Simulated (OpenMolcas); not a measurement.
# Multiconfigurational calculation for Ce³⁺ complex

System: Ce³⁺ with 6 ligands (O; octahedron, 2.553 Å), embedded in CaO by model potentials and point charges, whose field is part of the energies.
Method: state-averaged CASSCF, active space 1 electron in the shell 4f, basis ANO-RCC-VDZP on the metal and ANO-RCC-VDZP on the ligands, DKH2 scalar Hamiltonian, spin-orbit coupling by RASSI with atomic mean-field integrals (OpenMolcas).

Key numbers:

```tsv
quantity	value
outcome	converged
energy of the lowest spin-free term	−9310.61972 hartree
energy of the lowest spin-orbit level	−9310.62391 hartree
largest spread among components of a term	0.0 cm⁻¹
hardware	1 thread of Arm Neoverse V1, 24 GiB of memory available, shared host
wall time	22 s
peak memory	0.6 GiB
```

Remarks:

Limits: the geometry is set by hand, with no relaxation.

Input:
```
&GATEWAY
Basis set
Ce.ANO-RCC-VDZP.
Ce1 0.0 0.0 0.0 Angstrom
End of basis
Basis set
O.ANO-RCC-VDZP.
L1 2.553000 0.000000 0.000000 Angstrom
L2 0.000000 2.553000 0.000000 Angstrom
L3 0.000000 0.000000 2.553000 Angstrom
End of basis
Basis set
Ca.EMB-AIMP.Pascual.13s7p.1s1p.ECP.CaO.
PseudoCharge
* 3 symmetry-unique lattice sites within 7.6 angstrom
End of basis
Basis set
Ca.EMB-AIMP.Pascual.0s.0s.ECP.CaO.
PseudoCharge
* 24 symmetry-unique lattice sites within 7.6 angstrom
End of basis
Basis set
O.EMB-AIMP.Pascual.0s.0s.ECP.CaO.
PseudoCharge
* 31 symmetry-unique lattice sites within 7.6 angstrom
End of basis
Symmetry
XYZ
AngMom=0.0 0.0 0.0
AMFI
RICD
XField
1037 Angstrom 0
* Evjen-weighted lattice charges
&SEWARD
&RASSCF
FileOrb=start.orb
Symmetry=2
Spin=2
nActEl=1 0 0
Inactive=30 27
Ras2=0 7
CIRoot=7 7 1
SDav=7
CIMx=300
Iter=150 100
PrWF=0.3
OrbListing=Nothing
MaxOrb=0
LevShft=1.0
>>> COPY $Project.JobIph JOB001
&RASSI
NrOfJobIphs=1 7
1 2 3 4 5 6 7
IphNames
JOB001
EJob
SpinOrbit
DIPRint=1.0
SOCoupling=1000.0
Subsets=2
Property=9
'ANGMOM' 1 'ANGMOM' 2 'ANGMOM' 3 'MLTPL  1' 1 'MLTPL  1' 2 'MLTPL  1' 3
'AMFI' 1 'AMFI' 2 'AMFI' 3
SOProperty=3
'ANGMOM' 1 'ANGMOM' 2 'ANGMOM' 3
```

The file start.orb holds starting orbitals from an earlier step. A driver script formed the levels outside the program, from RASSI's spin-orbit matrix and the active-space energies, averaged over the components of each term or state.

Command:
```bash
OMP_NUM_THREADS=1 MOLCAS_MEM=2457 MOLCAS_PROJECT=a pymolcas a.inp > a.log  # once for each step of the input, in one work folder
```

Output (extracts):
```
--- SEWARD ---
Basis set label: CE.ANO-RCC...7S6P4D2F1G.

      Electronic valence basis set:
      ------------------
      Associated Effective Charge  58.000000 au
      Associated Actual Charge     58.000000 au
      Nuclear Model: Point charge

      Shell  nPrim  nBasis  Cartesian Spherical Contaminant
         s      25       7        X
         p      22       6        X
         d      15       4                 X
         f      11       2                 X
         g       4       1                 X
                  Relativistic Douglas-Kroll-Hess integrals:
                    - DKH order of Hamiltonian: 2
                    - DKH order of Properties : 0
                  Atomic mean-field integrals
--- RASSCF ---
Wave function specifications:
      -----------------------------

      Number of closed shell electrons         114
      Number of electrons in active shells       1
      Max number of holes in RAS1 space          0
      Max nr of electrons in RAS3 space          0
      Number of inactive orbitals               57
      Number of active orbitals                  7
      Number of secondary orbitals             112
      Spin quantum number                      0.5
      State symmetry                             2
Orbital specifications:
      -----------------------

      Symmetry species                           1   2
                                                ag  au
      Frozen orbitals                            0   0
      Inactive orbitals                         30  27
      Active orbitals                            0   7
      RAS1 orbitals                              0   0
      RAS2 orbitals                              0   7
      RAS3 orbitals                              0   0
      Secondary orbitals                        60  52
      Deleted orbitals                           0   0
      Number of basis functions                 90  86
      Number of CSFs                             7
      Number of root(s) required                 7
      Iter CI   SX   CI       RASSCF       Energy    max ROT     max BLB   max BLB  Level Ln srch  Step   QN
          iter iter root      energy       change     param      element    value   shift minimum  type update
 Nr of preliminary CI iterations:   1
      Total energies have been shifted. Add                -9000.00 au
        1   1    9    0  -308.54060843    0.00E+00  -6.93E-02   25  67 2 -4.74E-01*  0.89   0.00    SX    NO
        2   1    9    0  -310.14476734   -1.60E+00*  7.65E-02   30  33 1  2.33E-01*  0.66   0.00    SX    NO
        3   1    9    0  -310.51115842   -3.66E-01* -4.79E-02   30  33 1  1.23E-01*  0.55   0.00    SX    NO
        4   1    9    0  -310.58678993   -7.56E-02* -2.51E-02   30  33 1  6.69E-02*  0.60   0.00    SX    NO
        5   1    9    0  -310.60572641   -1.89E-02* -2.33E-02   30  33 1  3.72E-02*  0.61   2.05    LS   YES
        6   1    8    0  -310.61250515   -6.78E-03* -5.55E-03   10  42 2 -8.85E-03*  0.63   1.14    QN   YES
        7   1    8    0  -310.61332485   -8.20E-04*  3.14E-03   15  49 2 -4.42E-03*  0.63   1.58    LS   YES
        8   1    8    0  -310.61345119   -1.26E-04*  1.66E-03   15  84 2  2.32E-03*  0.63   1.02    QN   YES
        9   1    7    0  -310.61354094   -8.97E-05*  6.91E-04   25  32 1  1.01E-03*  0.63   1.42    LS   YES
       10   1    7    0  -310.61354945   -8.51E-06* -4.65E-04   11  47 1  1.28E-03*  0.63   1.01    QN   YES
       11   1    7    0  -310.61356131   -1.19E-05* -3.44E-04   20  34 1  5.94E-04*  0.63   1.74    LS   YES
       12   1    6    0  -310.61356399   -2.67E-06* -2.93E-04   12  48 1 -6.83E-04*  0.63   1.03    QN   YES
       13   1    6    0  -310.61356682   -2.83E-06*  2.84E-04   20  34 1  2.65E-04*  0.63   1.49    QN   YES
       14   1    6    0  -310.61356773   -9.20E-07*  1.22E-04   25  32 1  1.09E-04*  0.63   1.33    QN   YES
       15   1    5    0  -310.61356790   -1.65E-07* -3.92E-05   12  48 1  5.55E-05   0.63   1.35    QN   YES
       16   1    5    0  -310.61356791   -9.29E-09   1.36E-05   15  84 2  1.83E-05   0.63   0.45    QN   YES
      Convergence after 16 iterations
       17   1    5    0  -310.61356791    2.62E-09   1.36E-05   27  31 2 -6.49E-06   0.63   0.45    QN   YES
      Natural orbitals and occupation numbers for root  1
      sym 2:   0.000000   1.000000  -0.000000  -0.000000   0.000000   0.000000   0.000000
      Natural orbitals and occupation numbers for root  2
      sym 2:   0.000000  -0.000000   0.000000  -0.000000  -0.000000   1.000000   0.000000
      Natural orbitals and occupation numbers for root  3
      sym 2:  -0.000000  -0.000000   1.000000   0.000000   0.000000  -0.000000  -0.000000
::    RASSCF root number  1 Total energy:  -9310.61971678
::    RASSCF root number  2 Total energy:  -9310.61584561
::    RASSCF root number  3 Total energy:  -9310.61584561
::    RASSCF root number  4 Total energy:  -9310.61584561
::    RASSCF root number  5 Total energy:  -9310.60924058
::    RASSCF root number  6 Total energy:  -9310.60924058
::    RASSCF root number  7 Total energy:  -9310.60924058
--- RASSI ---
SPIN-FREE ENERGIES:
  (Shifted by EMIN (a.u.) =      -9310.6197167763)

 SF State       Relative EMIN(au)   Rel lowest level(eV)    D:o, cm**(-1)

     1             0.0000000000        0.0000000000              0.0000
     2             0.0038711638        0.1053397336            849.6222
     3             0.0038711638        0.1053397336            849.6222
     4             0.0038711638        0.1053397336            849.6222
     5             0.0104761983        0.2850718793           2299.2598
     6             0.0104761983        0.2850718793           2299.2598
     7             0.0104761983        0.2850718793           2299.2598
     Dipole printing threshold changed to   1.00000000E+00
Eigenvalues of complex Hamiltonian:
   -----------------------------------
  (Shifted by EMIN (a.u.) =      -9310.6197167763)

 SO State       Relative EMIN(au)   Rel lowest level(eV)    D:o, cm**(-1)

     1            -0.0041905550        0.0000000000              0.0000
     2            -0.0041905550        0.0000000000              0.0000
     3             0.0010150765        0.1416524474           1142.5040
     4             0.0010150765        0.1416524474           1142.5040
     5             0.0010150765        0.1416524480           1142.5040
     6             0.0010150765        0.1416524480           1142.5040
     7             0.0065443422        0.2921114317           2356.0376
     8             0.0065443422        0.2921114317           2356.0376
     9             0.0118700600        0.4370315976           3524.8976
    10             0.0118700601        0.4370315985           3524.8976
    11             0.0118700600        0.4370315976           3524.8976
    12             0.0118700601        0.4370315985           3524.8976
    13             0.0149180262        0.5199709829           4193.8488
    14             0.0149180262        0.5199709829           4193.8488
Weights of the five most important spin-orbit-free states for each spin-orbit state.

 SO State  Total energy (au)           Spin-free states, spin, and weights
 -------------------------------------------------------------------------------------------------------
    1        -0.004191       1 0.5  0.6096    2 0.5  0.1301    3 0.5  0.1301    4 0.5  0.1301    6 0.5  0.0000
    2        -0.004191       1 0.5  0.6096    2 0.5  0.1301    3 0.5  0.1301    4 0.5  0.1301    6 0.5  0.0000
    3         0.001015       4 0.5  0.3658    3 0.5  0.2974    5 0.5  0.2188    6 0.5  0.0701    7 0.5  0.0442
    4         0.001015       4 0.5  0.3652    3 0.5  0.2981    5 0.5  0.2189    6 0.5  0.0698    7 0.5  0.0443
    5         0.001015       2 0.5  0.4408    7 0.5  0.1778    6 0.5  0.1519    3 0.5  0.1473    4 0.5  0.0789
    6         0.001015       2 0.5  0.4410    7 0.5  0.1777    6 0.5  0.1522    3 0.5  0.1465    4 0.5  0.0795
    7         0.006544       1 0.5  0.3904    4 0.5  0.2032    3 0.5  0.2032    2 0.5  0.2032    6 0.5  0.0000
    8         0.006544       1 0.5  0.3904    4 0.5  0.2032    3 0.5  0.2032    2 0.5  0.2032    6 0.5  0.0000
    9         0.011870       7 0.5  0.3494    6 0.5  0.3132    2 0.5  0.2211    3 0.5  0.0676    4 0.5  0.0444
   10         0.011870       5 0.5  0.4403    4 0.5  0.1776    3 0.5  0.1544    6 0.5  0.1315    7 0.5  0.0953
   11         0.011870       7 0.5  0.3494    6 0.5  0.3132    2 0.5  0.2211    3 0.5  0.0676    4 0.5  0.0444
   12         0.011870       5 0.5  0.4403    4 0.5  0.1776    3 0.5  0.1544    6 0.5  0.1315    7 0.5  0.0953
```

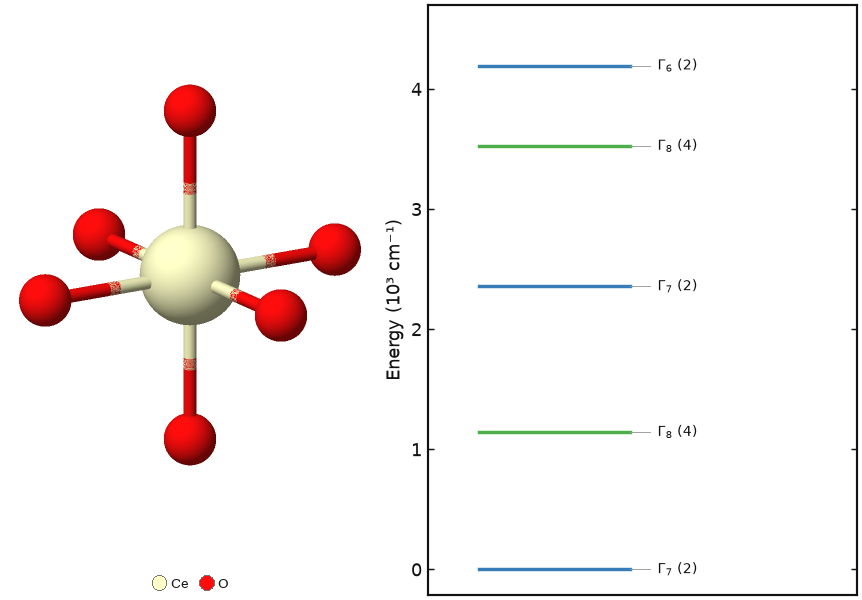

**Figure 1.** Ce³⁺ (4f) as a dopant in CaO, a cluster with its 6 nearest O²⁻ at 2.553 Å (octahedron) embedded in model potentials and point charges; the geometry was set, not optimised, and its levels. Labels give the representation in O, Td, D4 or D3 as the site allows (double group for half-integer spin) where it could be assigned and, in brackets, the degeneracy; spin-free states, where drawn, share the zero of the spin-orbit levels. The ground level is Γ₇, a Kramers doublet, 100 % from states of spin multiplicity 2, effective J = 2.55, with |mJ| = 3/2 the largest share (81 %). Its principal g values are 1.03, 1.03 and 1.03, isotropic. The next level lies at 1,140 cm⁻¹ (Γ₈). The lowest J multiplet spreads over 1,140 cm⁻¹. The active orbitals hold 99 to 100 % metal character (Löwdin), and the Mulliken charge of the metal is +2.09.
